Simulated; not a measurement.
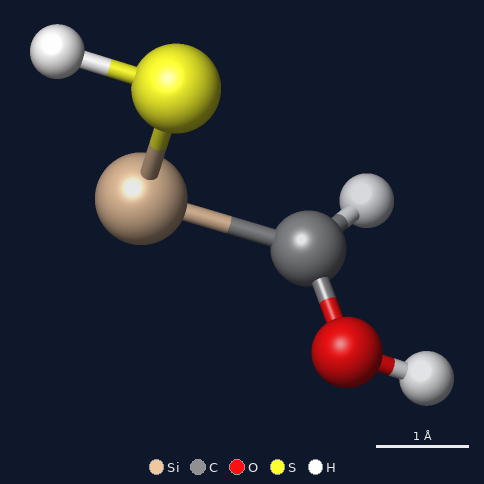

Source: calculation with the program.

Ball-and-stick drawing of a structure.

State: charge +1, singlet.

What does the picture show?

It has 7 atoms: 1 carbon, 3 hydrogen, 1 oxygen, 1 sulfur and 1 silicon (CH3OSSi(+)). This geometry has C1 symmetry. Coordination, clear cases only: 1 Si bent; 1 O bent; 1 S bent.

The run behind this (7 atoms in its input) took 19 s of wall time on 2 threads of AMD EPYC 7R13. The host was shared, so the time is rough. The program was a development build.
